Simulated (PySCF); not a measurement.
Excited-state calculation of C5H11N

C5H11N, SMILES C=CCCCN, computed with TDDFT PBE0/IGLO-II, vertical, gas phase, core orbitals frozen in the response (PySCF 2.14.0).

The run did not end well. The geometry comes from this level: GFN2-xTB.

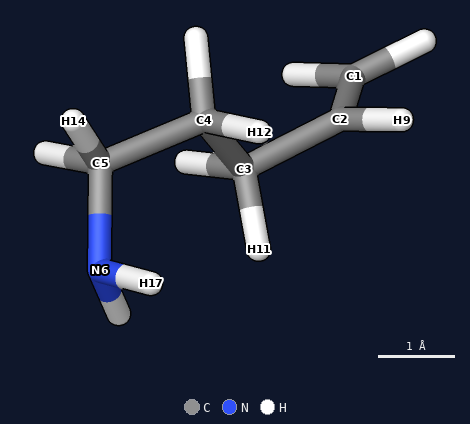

The structure as given in the input (stick view, seen at a tilt; atoms are numbered from 1 in the order of the input). Bond lengths as drawn: C–C 1.32 to 1.54 Å, C–H 1.08 to 1.10 Å, C–N 1.45 Å and H–N 1.01 Å.

## The input
```
{"job": {"kind": "uv", "xc": "PBE0", "basis": "IGLO-II", "nstates": 3, "ntriplets": 0, "tda": false, "scf": {"conv": 0.001, "diis": false, "max_cycle": 53}}, "charge": 0, "multiplicity": 1}
C      2.920095    -0.467280    -0.115567
C      1.734515    -0.768544     0.378892
C      0.433971    -0.351388    -0.229397
C     -0.410525     0.454750     0.763324
C     -1.705259     0.995508     0.135235
N     -2.664596    -0.003744    -0.294103
H      3.025395     0.108807    -1.020670
H      3.834678    -0.784325     0.355811
H      1.654754    -1.347947     1.290462
H      0.619472     0.247724    -1.123842
H     -0.117749    -1.248942    -0.528597
H     -0.661100    -0.173004     1.623467
H      0.177896     1.299166     1.127672
H     -2.210206     1.636684     0.863941
H     -1.458932     1.608018    -0.736367
H     -2.272617    -0.579200    -1.031344
H     -2.906791    -0.614254     0.479559
```

The first line tells a small driver script what to run in PySCF; the rest is the geometry in Å.

Machine: 1 CPU thread, shared host.

Run as:
```bash
OMP_NUM_THREADS=1 python <driver script> task.json out
```

## The program's output
```
final grid: 126128 points
cycle   1  E = -251.5790827188  dE =  5.016e-01  |g| = 4.590e-01  |ddm| = 2.919e+00
cycle   2  E = -251.5728734843  dE =  6.209e-03  |g| = 5.034e-01  |ddm| = 8.413e-01
cycle   3  E = -251.5523331952  dE =  2.054e-02  |g| = 6.147e-01  |ddm| = 8.134e-01
cycle   4  E = -251.5087905765  dE =  4.354e-02  |g| = 7.445e-01  |ddm| = 1.028e+00
cycle   5  E = -251.4391588952  dE =  6.963e-02  |g| = 9.994e-01  |ddm| = 1.208e+00
cycle   6  E = -251.2708788010  dE =  1.683e-01  |g| = 1.253e+00  |ddm| = 1.962e+00
cycle   7  E = -251.0168036005  dE =  2.541e-01  |g| = 1.848e+00  |ddm| = 2.261e+00
cycle   8  E = -248.8279704940  dE =  2.189e+00  |g| = 2.636e+00  |ddm| = 4.670e+00
cycle   9  E = -219.7676905973  dE =  2.906e+01  |g| = 8.850e+00  |ddm| = 1.086e+01
cycle  10  E = -123.4972123245  dE =  9.627e+01  |g| = 1.751e+01  |ddm| = 2.709e+01
cycle  11  E = -10.2912863159  dE =  1.132e+02  |g| = 2.217e+01  |ddm| = 3.326e+01
cycle  12  E = 108.2685995115  dE =  1.186e+02  |g| = 3.108e+01  |ddm| = 2.755e+01
cycle  13  E = 67.9685601496  dE = -4.030e+01  |g| = 3.061e+01  |ddm| = 2.260e+01
cycle  14  E = 101.0077076156  dE =  3.304e+01  |g| = 3.116e+01  |ddm| = 2.162e+01
cycle  15  E = 69.4629027802  dE = -3.154e+01  |g| = 3.051e+01  |ddm| = 2.154e+01
cycle  16  E = 100.4891971634  dE =  3.103e+01  |g| = 3.117e+01  |ddm| = 2.154e+01
cycle  17  E = 69.5337655578  dE = -3.096e+01  |g| = 3.051e+01  |ddm| = 2.153e+01
cycle  18  E = 100.4583987036  dE =  3.092e+01  |g| = 3.117e+01  |ddm| = 2.153e+01
cycle  19  E = 69.5375838469  dE = -3.092e+01  |g| = 3.051e+01  |ddm| = 2.153e+01
cycle  20  E = 100.4566661305  dE =  3.092e+01  |g| = 3.117e+01  |ddm| = 2.153e+01
cycle  21  E = 69.5377941949  dE = -3.092e+01  |g| = 3.051e+01  |ddm| = 2.153e+01
cycle  22  E = 100.4565697986  dE =  3.092e+01  |g| = 3.117e+01  |ddm| = 2.153e+01
cycle  23  E = 69.5378058308  dE = -3.092e+01  |g| = 3.051e+01  |ddm| = 2.153e+01
cycle  24  E = 100.4565644577  dE =  3.092e+01  |g| = 3.117e+01  |ddm| = 2.153e+01
cycle  25  E = 69.5378064750  dE = -3.092e+01  |g| = 3.051e+01  |ddm| = 2.153e+01
cycle  26  E = 100.4565641618  dE =  3.092e+01  |g| = 3.117e+01  |ddm| = 2.153e+01
cycle  27  E = 69.5378065107  dE = -3.092e+01  |g| = 3.051e+01  |ddm| = 2.153e+01
cycle  28  E = 100.4565641454  dE =  3.092e+01  |g| = 3.117e+01  |ddm| = 2.153e+01
cycle  29  E = 69.5378065127  dE = -3.092e+01  |g| = 3.051e+01  |ddm| = 2.153e+01
cycle  30  E = 100.4565641445  dE =  3.092e+01  |g| = 3.117e+01  |ddm| = 2.153e+01
cycle  31  E = 69.5378065128  dE = -3.092e+01  |g| = 3.051e+01  |ddm| = 2.153e+01
cycle  32  E = 100.4565641445  dE =  3.092e+01  |g| = 3.117e+01  |ddm| = 2.153e+01
cycle  33  E = 69.5378065128  dE = -3.092e+01  |g| = 3.051e+01  |ddm| = 2.153e+01
cycle  34  E = 100.4565641445  dE =  3.092e+01  |g| = 3.117e+01  |ddm| = 2.153e+01
cycle  35  E = 69.5378065128  dE = -3.092e+01  |g| = 3.051e+01  |ddm| = 2.153e+01
cycle  36  E = 100.4565641445  dE =  3.092e+01  |g| = 3.117e+01  |ddm| = 2.153e+01
cycle  37  E = 69.5378065128  dE = -3.092e+01  |g| = 3.051e+01  |ddm| = 2.153e+01
cycle  38  E = 100.4565641445  dE =  3.092e+01  |g| = 3.117e+01  |ddm| = 2.153e+01
cycle  39  E = 69.5378065128  dE = -3.092e+01  |g| = 3.051e+01  |ddm| = 2.153e+01
cycle  40  E = 100.4565641445  dE =  3.092e+01  |g| = 3.117e+01  |ddm| = 2.153e+01
cycle  41  E = 69.5378065128  dE = -3.092e+01  |g| = 3.051e+01  |ddm| = 2.153e+01
cycle  42  E = 100.4565641445  dE =  3.092e+01  |g| = 3.117e+01  |ddm| = 2.153e+01
cycle  43  E = 69.5378065128  dE = -3.092e+01  |g| = 3.051e+01  |ddm| = 2.153e+01
cycle  44  E = 100.4565641445  dE =  3.092e+01  |g| = 3.117e+01  |ddm| = 2.153e+01
cycle  45  E = 69.5378065128  dE = -3.092e+01  |g| = 3.051e+01  |ddm| = 2.153e+01
cycle  46  E = 100.4565641445  dE =  3.092e+01  |g| = 3.117e+01  |ddm| = 2.153e+01
cycle  47  E = 69.5378065128  dE = -3.092e+01  |g| = 3.051e+01  |ddm| = 2.153e+01
cycle  48  E = 100.4565641445  dE =  3.092e+01  |g| = 3.117e+01  |ddm| = 2.153e+01
cycle  49  E = 69.5378065128  dE = -3.092e+01  |g| = 3.051e+01  |ddm| = 2.153e+01
cycle  50  E = 100.4565641445  dE =  3.092e+01  |g| = 3.117e+01  |ddm| = 2.153e+01
cycle  51  E = 69.5378065128  dE = -3.092e+01  |g| = 3.051e+01  |ddm| = 2.153e+01
cycle  52  E = 100.4565641445  dE =  3.092e+01  |g| = 3.117e+01  |ddm| = 2.153e+01
cycle  53  E = 69.5378065128  dE = -3.092e+01  |g| = 3.051e+01  |ddm| = 2.153e+01
SCF not converged, last energy = 69.5378065128
```

## Outcome

```csv
quantity,value
outcome,not converged
total energy,69.537807 hartree
HOMO,−130.37 eV
LUMO,−129.49 eV
dipole moment,468.76 D
wall time,47 s
peak memory,0.71 GiB
```

## Diagnosis

Some settings of this run were drawn to be unusual or wrong. The run did not converge. At least one of its steps failed, so the values that rest on that step are not results.

Hardware used: one thread of Intel Xeon Platinum 8488C. The machine was shared with other jobs.
